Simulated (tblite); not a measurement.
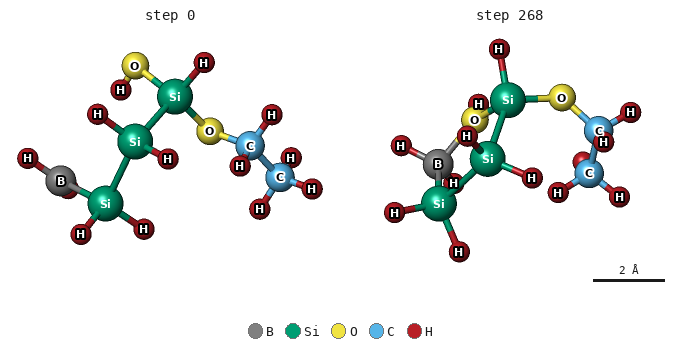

The structure of C2H13BO2Si3 before (left) and after (right) a relaxation, at one scale.

A ball-and-stick model, seen at a tilt.

The calculation used tblite 0.8.0, GFN2-xTB geometry optimisation, gas phase. 

**Describe what moved and what it gained.**

An O atom moves most after the best rigid fit: 1.54 Å. Largest moves by element: O 1.54 Å, H 1.46 Å, B 1.20 Å, C 0.88 Å, Si 0.68 Å. Near-neighbour distances that change, for instance: B–O 3.888 → 1.653 Å, Si–Si 2.241 → 2.351 Å, O–Si 1.728 → 1.627 Å, Si–Si 2.238 → 2.306 Å. New bonds form: B–O (3.89 → 1.65 Å). Among the angles between lasting bonds that change: Si–Si–H 108.8° → 136.0°, Si–O–C 109.2° → 130.9°, O–Si–H 110.4° → 94.9°. Among other motions, torsion angles change about C–O by about 110°, O–Si by about 110°, O–Si by about 105°. After 268 geometry steps the energy has fallen by 1.461 eV.

Run time: the GFN2-xTB geometry optimisation behind this (21 atoms in its input) took 5 s of wall time on one thread of Arm Neoverse N1, with a peak memory of 0.18 GiB. The host was shared, so the time is rough.
